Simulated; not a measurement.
**Molecular dynamics, with input and output: SiNH$_{5}$O (part 1 of 4)**

System: SiNH$_{5}$O.
Method: RKS B3LYP-D4/def2-SVP.

It belongs to a series of runs on one base structure; here: dynamics from the start. Figures and captions count atoms from 1; the log counts them from 0 in places.

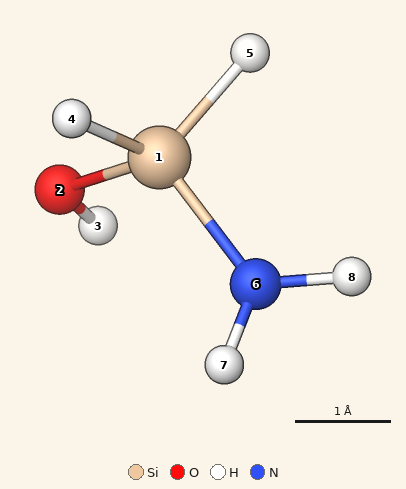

Fig. 1: The structure as given in the input (ball-and-stick view, seen at a tilt; atoms are numbered from 1 in the order of the input). Bond lengths as drawn: H–N 1.01 Å, H–O 0.97 Å, H–Si 1.49 Å, N–Si 1.72 Å and O–Si 1.67 Å.

Input
```yaml
crystal:
  periodic: [false, false, false]
  atoms:
    - { symbol: Si, position_ang: [-0.00399, -0.103229, 0.026595] }
    - { symbol: O, position_ang: [-0.123622, 0.057787, 1.685243] }
    - { symbol: H, position_ang: [-1.019588, 0.029529, 2.043199] }
    - { symbol: H, position_ang: [1.465428, -0.177032, -0.185171] }
    - { symbol: H, position_ang: [-0.592005, 1.05956, -0.704989] }
    - { symbol: "N", position_ang: [-0.866481, -1.466637, -0.579201] }
    - { symbol: H, position_ang: [-0.589619, -2.429192, -0.4209] }
    - { symbol: H, position_ang: [-1.561823, -1.381685, -1.311477] }
basis:
  gaussian: { orbitals: def2-SVP }
hamiltonian:
  xc: b3lyp
  dispersion: d4
md:
  timestep: 0.5
  n_steps: 150
  ensemble: nve_milne
  temperature: 300.0
  initial_velocities: maxwell_boltzmann
  seed: 638225
  masses: [{ species: H, mass: 10.0 }]
```

Launch command:
```bash
dft run input.yaml --threads 1 --pin off --max-ram 2048MiB --backend cpu --events-out ev --progress --plain --runs-dir out
```

Output
```
Engine: dft, aarch64-unknown-linux-gnu
Functional definition: B3LYP
  parameter a0 = 0.2
  parameter ax = 0.72
  parameter ac = 0.81
  exchange = (1 - a0 - ax)*slater_x + ax*b88_x + a0*exact_x
  correlation = (1 - ac)*vwn_rpa_c + ac*lyp_c
746 factors; integrals over basis functions are off by at most 3.9e-4 eV
mean field evaluation 1: about -11484.2026 eV, gradient 7.0e1 eV
mean field evaluation 2: about -11470.8675 eV, gradient 1.0e2 eV
mean field evaluation 4: about -11493.1276 eV, gradient 4.2e0 eV
mean field evaluation 8: about -11493.1664 eV, gradient 1.6e-2 eV
mean field -11493.16643071 eV, -422.3660759808 hartree, gradient 1.6e-5 eV, S^2 0.000000; 0 other end points of the search recorded, 0 dependent functions left out
the calculation of the forces begins
reference -11493.16665845 eV, -422.3660843500 hartree; 17, 17 occupied and 54, 54 virtual orbitals, 746 factors
md step     0: t =     0.00 fs  T =   300.0 K  F+E_penalty+E_count = -11493.35123163 eV  E_kin = 0.232668 eV  conserved = -11493.11856363 eV  (23 SCF iters)
these checks for a lower state are left out or cut short: starts, cluster_reference, orbital_swaps, neighbouring_geometries, increment
746 factors; integrals over basis functions are off by at most 3.9e-4 eV
mean field evaluation 16: about -11493.1651 eV, gradient 4.3e-1 eV
mean field -11493.16559790 eV, -422.3660453754 hartree, gradient 1.4e-5 eV, S^2 0.000000; 0 other end points of the search recorded, 0 dependent functions left out
the calculation of the forces begins
reference -11493.16582536 eV, -422.3660537344 hartree; 17, 17 occupied and 54, 54 virtual orbitals, 746 factors
md step     1: t =     0.50 fs  T =   298.9 K  F+E_penalty+E_count = -11493.35037050 eV  E_kin = 0.231810 eV  conserved = -11493.11856059 eV  (22 SCF iters)
[... from here on the SCF iterations and repeated set-up lines of each step are left out, up to the last step ...]
md step     2: t =     1.00 fs  T =   295.5 K  F+E_penalty+E_count = -11493.34773771 eV  E_kin = 0.229174 eV  conserved = -11493.11856347 eV  (22 SCF iters)
md step     3: t =     1.50 fs  T =   290.0 K  F+E_penalty+E_count = -11493.34348776 eV  E_kin = 0.224922 eV  conserved = -11493.11856528 eV  (22 SCF iters)
md step     4: t =     2.00 fs  T =   282.8 K  F+E_penalty+E_count = -11493.33787091 eV  E_kin = 0.219307 eV  conserved = -11493.11856384 eV  (22 SCF iters)
md step     5: t =     2.50 fs  T =   274.2 K  F+E_penalty+E_count = -11493.33121637 eV  E_kin = 0.212653 eV  conserved = -11493.11856367 eV  (22 SCF iters)
md step     6: t =     3.00 fs  T =   264.8 K  F+E_penalty+E_count = -11493.32390663 eV  E_kin = 0.205341 eV  conserved = -11493.11856522 eV  (22 SCF iters)
md step     7: t =     3.50 fs  T =   255.0 K  F+E_penalty+E_count = -11493.31634629 eV  E_kin = 0.197782 eV  conserved = -11493.11856419 eV  (22 SCF iters)
md step     8: t =     4.00 fs  T =   245.5 K  F+E_penalty+E_count = -11493.30892838 eV  E_kin = 0.190364 eV  conserved = -11493.11856406 eV  (22 SCF iters)
md step     9: t =     4.50 fs  T =   236.5 K  F+E_penalty+E_count = -11493.30200108 eV  E_kin = 0.183436 eV  conserved = -11493.11856499 eV  (22 SCF iters)
md step    10: t =     5.00 fs  T =   228.6 K  F+E_penalty+E_count = -11493.29583777 eV  E_kin = 0.177273 eV  conserved = -11493.11856452 eV  (22 SCF iters)
md step    11: t =     5.50 fs  T =   221.8 K  F+E_penalty+E_count = -11493.29061731 eV  E_kin = 0.172053 eV  conserved = -11493.11856447 eV  (22 SCF iters)
md step    12: t =     6.00 fs  T =   216.4 K  F+E_penalty+E_count = -11493.28641291 eV  E_kin = 0.167848 eV  conserved = -11493.11856456 eV  (22 SCF iters)
md step    13: t =     6.50 fs  T =   212.3 K  F+E_penalty+E_count = -11493.28319170 eV  E_kin = 0.164627 eV  conserved = -11493.11856469 eV  (22 SCF iters)
md step    14: t =     7.00 fs  T =   209.2 K  F+E_penalty+E_count = -11493.28082808 eV  E_kin = 0.162263 eV  conserved = -11493.11856474 eV  (22 SCF iters)
md step    15: t =     7.50 fs  T =   207.0 K  F+E_penalty+E_count = -11493.27912408 eV  E_kin = 0.160560 eV  conserved = -11493.11856404 eV  (22 SCF iters)
md step    16: t =     8.00 fs  T =   205.4 K  F+E_penalty+E_count = -11493.27783601 eV  E_kin = 0.159271 eV  conserved = -11493.11856473 eV  (22 SCF iters)
md step    17: t =     8.50 fs  T =   203.9 K  F+E_penalty+E_count = -11493.27670572 eV  E_kin = 0.158141 eV  conserved = -11493.11856484 eV  (22 SCF iters)
md step    18: t =     9.00 fs  T =   202.3 K  F+E_penalty+E_count = -11493.27548942 eV  E_kin = 0.156926 eV  conserved = -11493.11856358 eV  (22 SCF iters)
md step    19: t =     9.50 fs  T =   200.4 K  F+E_penalty+E_count = -11493.27398266 eV  E_kin = 0.155418 eV  conserved = -11493.11856468 eV  (22 SCF iters)
md step    20: t =    10.00 fs  T =   197.9 K  F+E_penalty+E_count = -11493.27204029 eV  E_kin = 0.153475 eV  conserved = -11493.11856487 eV  (24 SCF iters)
md step    21: t =    10.50 fs  T =   194.7 K  F+E_penalty+E_count = -11493.26958779 eV  E_kin = 0.151024 eV  conserved = -11493.11856339 eV  (22 SCF iters)
md step    22: t =    11.00 fs  T =   190.9 K  F+E_penalty+E_count = -11493.26662510 eV  E_kin = 0.148060 eV  conserved = -11493.11856466 eV  (22 SCF iters)
md step    23: t =    11.50 fs  T =   186.5 K  F+E_penalty+E_count = -11493.26322331 eV  E_kin = 0.144658 eV  conserved = -11493.11856486 eV  (22 SCF iters)
md step    24: t =    12.00 fs  T =   181.7 K  F+E_penalty+E_count = -11493.25951465 eV  E_kin = 0.140951 eV  conserved = -11493.11856344 eV  (22 SCF iters)
md step    25: t =    12.50 fs  T =   176.8 K  F+E_penalty+E_count = -11493.25567818 eV  E_kin = 0.137114 eV  conserved = -11493.11856459 eV  (22 SCF iters)
md step    26: t =    13.00 fs  T =   171.9 K  F+E_penalty+E_count = -11493.25192153 eV  E_kin = 0.133357 eV  conserved = -11493.11856475 eV  (22 SCF iters)
md step    27: t =    13.50 fs  T =   167.5 K  F+E_penalty+E_count = -11493.24846151 eV  E_kin = 0.129898 eV  conserved = -11493.11856370 eV  (22 SCF iters)
md step    28: t =    14.00 fs  T =   163.7 K  F+E_penalty+E_count = -11493.24550524 eV  E_kin = 0.126941 eV  conserved = -11493.11856446 eV  (22 SCF iters)
md step    29: t =    14.50 fs  T =   160.7 K  F+E_penalty+E_count = -11493.24323107 eV  E_kin = 0.124667 eV  conserved = -11493.11856454 eV  (22 SCF iters)
md step    30: t =    15.00 fs  T =   158.9 K  F+E_penalty+E_count = -11493.24177307 eV  E_kin = 0.123209 eV  conserved = -11493.11856405 eV  (22 SCF iters)
md step    31: t =    15.50 fs  T =   158.1 K  F+E_penalty+E_count = -11493.24120953 eV  E_kin = 0.122645 eV  conserved = -11493.11856432 eV  (21 SCF iters)
md step    32: t =    16.00 fs  T =   158.6 K  F+E_penalty+E_count = -11493.24155307 eV  E_kin = 0.122989 eV  conserved = -11493.11856431 eV  (21 SCF iters)
md step    33: t =    16.50 fs  T =   160.1 K  F+E_penalty+E_count = -11493.24274778 eV  E_kin = 0.124183 eV  conserved = -11493.11856447 eV  (21 SCF iters)
md step    34: t =    17.00 fs  T =   162.6 K  F+E_penalty+E_count = -11493.24467058 eV  E_kin = 0.126107 eV  conserved = -11493.11856404 eV  (21 SCF iters)
md step    35: t =    17.50 fs  T =   165.8 K  F+E_penalty+E_count = -11493.24713556 eV  E_kin = 0.128572 eV  conserved = -11493.11856386 eV  (21 SCF iters)
md step    36: t =    18.00 fs  T =   169.3 K  F+E_penalty+E_count = -11493.24990515 eV  E_kin = 0.131340 eV  conserved = -11493.11856468 eV  (21 SCF iters)
md step    37: t =    18.50 fs  T =   173.0 K  F+E_penalty+E_count = -11493.25270454 eV  E_kin = 0.134141 eV  conserved = -11493.11856365 eV  (21 SCF iters)
md step    38: t =    19.00 fs  T =   176.2 K  F+E_penalty+E_count = -11493.25523850 eV  E_kin = 0.136675 eV  conserved = -11493.11856352 eV  (21 SCF iters)
md step    39: t =    19.50 fs  T =   178.8 K  F+E_penalty+E_count = -11493.25721224 eV  E_kin = 0.138647 eV  conserved = -11493.11856488 eV  (22 SCF iters)
md step    40: t =    20.00 fs  T =   180.2 K  F+E_penalty+E_count = -11493.25835383 eV  E_kin = 0.139790 eV  conserved = -11493.11856389 eV  (22 SCF iters)
md step    41: t =    20.50 fs  T =   180.3 K  F+E_penalty+E_count = -11493.25843338 eV  E_kin = 0.139870 eV  conserved = -11493.11856378 eV  (22 SCF iters)
md step    42: t =    21.00 fs  T =   178.9 K  F+E_penalty+E_count = -11493.25728653 eV  E_kin = 0.138721 eV  conserved = -11493.11856542 eV  (22 SCF iters)
md step    43: t =    21.50 fs  T =   175.7 K  F+E_penalty+E_count = -11493.25482995 eV  E_kin = 0.136266 eV  conserved = -11493.11856379 eV  (24 SCF iters)
md step    44: t =    22.00 fs  T =   170.9 K  F+E_penalty+E_count = -11493.25107344 eV  E_kin = 0.132510 eV  conserved = -11493.11856371 eV  (22 SCF iters)
md step    45: t =    22.50 fs  T =   164.5 K  F+E_penalty+E_count = -11493.24612606 eV  E_kin = 0.127561 eV  conserved = -11493.11856547 eV  (22 SCF iters)
md step    46: t =    23.00 fs  T =   156.8 K  F+E_penalty+E_count = -11493.24019352 eV  E_kin = 0.121630 eV  conserved = -11493.11856394 eV  (22 SCF iters)
md step    47: t =    23.50 fs  T =   148.3 K  F+E_penalty+E_count = -11493.23356750 eV  E_kin = 0.115004 eV  conserved = -11493.11856393 eV  (22 SCF iters)
md step    48: t =    24.00 fs  T =   139.3 K  F+E_penalty+E_count = -11493.22660576 eV  E_kin = 0.108041 eV  conserved = -11493.11856523 eV  (21 SCF iters)
md step    49: t =    24.50 fs  T =   130.4 K  F+E_penalty+E_count = -11493.21970517 eV  E_kin = 0.101141 eV  conserved = -11493.11856407 eV  (21 SCF iters)
md step    50: t =    25.00 fs  T =   122.1 K  F+E_penalty+E_count = -11493.21326843 eV  E_kin = 0.094704 eV  conserved = -11493.11856413 eV  (21 SCF iters)
md step    51: t =    25.50 fs  T =   114.9 K  F+E_penalty+E_count = -11493.20766954 eV  E_kin = 0.089104 eV  conserved = -11493.11856512 eV  (21 SCF iters)
md step    52: t =    26.00 fs  T =   109.2 K  F+E_penalty+E_count = -11493.20321902 eV  E_kin = 0.084654 eV  conserved = -11493.11856452 eV  (21 SCF iters)
md step    53: t =    26.50 fs  T =   105.2 K  F+E_penalty+E_count = -11493.20013675 eV  E_kin = 0.081572 eV  conserved = -11493.11856457 eV  (21 SCF iters)
md step    54: t =    27.00 fs  T =   103.1 K  F+E_penalty+E_count = -11493.19853192 eV  E_kin = 0.079967 eV  conserved = -11493.11856485 eV  (21 SCF iters)
md step    55: t =    27.50 fs  T =   102.9 K  F+E_penalty+E_count = -11493.19839412 eV  E_kin = 0.079829 eV  conserved = -11493.11856493 eV  (21 SCF iters)
md step    56: t =    28.00 fs  T =   104.5 K  F+E_penalty+E_count = -11493.19959883 eV  E_kin = 0.081034 eV  conserved = -11493.11856493 eV  (21 SCF iters)
md step    57: t =    28.50 fs  T =   107.5 K  F+E_penalty+E_count = -11493.20192312 eV  E_kin = 0.083359 eV  conserved = -11493.11856449 eV  (21 SCF iters)
md step    58: t =    29.00 fs  T =   111.5 K  F+E_penalty+E_count = -11493.20507052 eV  E_kin = 0.086505 eV  conserved = -11493.11856508 eV  (21 SCF iters)
md step    59: t =    29.50 fs  T =   116.2 K  F+E_penalty+E_count = -11493.20870442 eV  E_kin = 0.090139 eV  conserved = -11493.11856503 eV  (21 SCF iters)
md step    60: t =    30.00 fs  T =   121.1 K  F+E_penalty+E_count = -11493.21248167 eV  E_kin = 0.093918 eV  conserved = -11493.11856403 eV  (22 SCF iters)
md step    61: t =    30.50 fs  T =   125.7 K  F+E_penalty+E_count = -11493.21608516 eV  E_kin = 0.097520 eV  conserved = -11493.11856506 eV  (22 SCF iters)
md step    62: t =    31.00 fs  T =   129.8 K  F+E_penalty+E_count = -11493.21925242 eV  E_kin = 0.100687 eV  conserved = -11493.11856498 eV  (22 SCF iters)
md step    63: t =    31.50 fs  T =   133.1 K  F+E_penalty+E_count = -11493.22179538 eV  E_kin = 0.103232 eV  conserved = -11493.11856375 eV  (22 SCF iters)
md step    64: t =    32.00 fs  T =   135.4 K  F+E_penalty+E_count = -11493.22361218 eV  E_kin = 0.105047 eV  conserved = -11493.11856503 eV  (22 SCF iters)
md step    65: t =    32.50 fs  T =   136.8 K  F+E_penalty+E_count = -11493.22468949 eV  E_kin = 0.106125 eV  conserved = -11493.11856494 eV  (22 SCF iters)
md step    66: t =    33.00 fs  T =   137.4 K  F+E_penalty+E_count = -11493.22509664 eV  E_kin = 0.106533 eV  conserved = -11493.11856371 eV  (24 SCF iters)
md step    67: t =    33.50 fs  T =   137.2 K  F+E_penalty+E_count = -11493.22497322 eV  E_kin = 0.106408 eV  conserved = -11493.11856481 eV  (22 SCF iters)
md step    68: t =    34.00 fs  T =   136.6 K  F+E_penalty+E_count = -11493.22451021 eV  E_kin = 0.105945 eV  conserved = -11493.11856471 eV  (21 SCF iters)
md step    69: t =    34.50 fs  T =   135.9 K  F+E_penalty+E_count = -11493.22392919 eV  E_kin = 0.105365 eV  conserved = -11493.11856388 eV  (21 SCF iters)
md step    70: t =    35.00 fs  T =   135.3 K  F+E_penalty+E_count = -11493.22346078 eV  E_kin = 0.104896 eV  conserved = -11493.11856458 eV  (21 SCF iters)
md step    71: t =    35.50 fs  T =   135.1 K  F+E_penalty+E_count = -11493.22332216 eV  E_kin = 0.104758 eV  conserved = -11493.11856447 eV  (21 SCF iters)
md step    72: t =    36.00 fs  T =   135.6 K  F+E_penalty+E_count = -11493.22369826 eV  E_kin = 0.105134 eV  conserved = -11493.11856405 eV  (21 SCF iters)
md step    73: t =    36.50 fs  T =   136.9 K  F+E_penalty+E_count = -11493.22472750 eV  E_kin = 0.106163 eV  conserved = -11493.11856438 eV  (21 SCF iters)
md step    74: t =    37.00 fs  T =   139.2 K  F+E_penalty+E_count = -11493.22648749 eV  E_kin = 0.107923 eV  conserved = -11493.11856427 eV  (21 SCF iters)
md step    75: t =    37.50 fs  T =   142.4 K  F+E_penalty+E_count = -11493.22899073 eV  E_kin = 0.110426 eV  conserved = -11493.11856463 eV  (21 SCF iters)
md step    76: t =    38.00 fs  T =   146.5 K  F+E_penalty+E_count = -11493.23218241 eV  E_kin = 0.113618 eV  conserved = -11493.11856407 eV  (21 SCF iters)
md step    77: t =    38.50 fs  T =   151.3 K  F+E_penalty+E_count = -11493.23594204 eV  E_kin = 0.117378 eV  conserved = -11493.11856399 eV  (21 SCF iters)
md step    78: t =    39.00 fs  T =   156.7 K  F+E_penalty+E_count = -11493.24009120 eV  E_kin = 0.121526 eV  conserved = -11493.11856498 eV  (21 SCF iters)
md step    79: t =    39.50 fs  T =   162.3 K  F+E_penalty+E_count = -11493.24440493 eV  E_kin = 0.125841 eV  conserved = -11493.11856378 eV  (21 SCF iters)
md step    80: t =    40.00 fs  T =   167.7 K  F+E_penalty+E_count = -11493.24862447 eV  E_kin = 0.130061 eV  conserved = -11493.11856376 eV  (21 SCF iters)
md step    81: t =    40.50 fs  T =   172.7 K  F+E_penalty+E_count = -11493.25247403 eV  E_kin = 0.133909 eV  conserved = -11493.11856478 eV  (21 SCF iters)
md step    82: t =    41.00 fs  T =   176.8 K  F+E_penalty+E_count = -11493.25568140 eV  E_kin = 0.137118 eV  conserved = -11493.11856318 eV  (21 SCF iters)
md step    83: t =    41.50 fs  T =   179.8 K  F+E_penalty+E_count = -11493.25799305 eV  E_kin = 0.139430 eV  conserved = -11493.11856319 eV  (22 SCF iters)
md step    84: t =    42.00 fs  T =   181.3 K  F+E_penalty+E_count = -11493.25919604 eV  E_kin = 0.140631 eV  conserved = -11493.11856508 eV  (22 SCF iters)
md step    85: t =    42.50 fs  T =   181.3 K  F+E_penalty+E_count = -11493.25913580 eV  E_kin = 0.140572 eV  conserved = -11493.11856364 eV  (22 SCF iters)
md step    86: t =    43.00 fs  T =   179.4 K  F+E_penalty+E_count = -11493.25772919 eV  E_kin = 0.139165 eV  conserved = -11493.11856372 eV  (22 SCF iters)
md step    87: t =    43.50 fs  T =   175.9 K  F+E_penalty+E_count = -11493.25497945 eV  E_kin = 0.136414 eV  conserved = -11493.11856569 eV  (22 SCF iters)
md step    88: t =    44.00 fs  T =   170.7 K  F+E_penalty+E_count = -11493.25098022 eV  E_kin = 0.132416 eV  conserved = -11493.11856387 eV  (22 SCF iters)
md step    89: t =    44.50 fs  T =   164.2 K  F+E_penalty+E_count = -11493.24591570 eV  E_kin = 0.127352 eV  conserved = -11493.11856392 eV  (24 SCF iters)
md step    90: t =    45.00 fs  T =   156.6 K  F+E_penalty+E_count = -11493.24005366 eV  E_kin = 0.121488 eV  conserved = -11493.11856569 eV  (21 SCF iters)
md step    91: t =    45.50 fs  T =   148.5 K  F+E_penalty+E_count = -11493.23372866 eV  E_kin = 0.115165 eV  conserved = -11493.11856414 eV  (21 SCF iters)
md step    92: t =    46.00 fs  T =   140.2 K  F+E_penalty+E_count = -11493.22732042 eV  E_kin = 0.108756 eV  conserved = -11493.11856427 eV  (21 SCF iters)
md step    93: t =    46.50 fs  T =   132.4 K  F+E_penalty+E_count = -11493.22122485 eV  E_kin = 0.102659 eV  conserved = -11493.11856554 eV  (22 SCF iters)
md step    94: t =    47.00 fs  T =   125.4 K  F+E_penalty+E_count = -11493.21582118 eV  E_kin = 0.097257 eV  conserved = -11493.11856452 eV  (21 SCF iters)
```

The B3LYP-D4/def2-SVP dynamics run behind this (8 atoms in its input) took 3.9 min of wall time on one thread of Arm Neoverse V2, with a peak memory of 0.12 GiB. The host was shared, and the program was a development build.
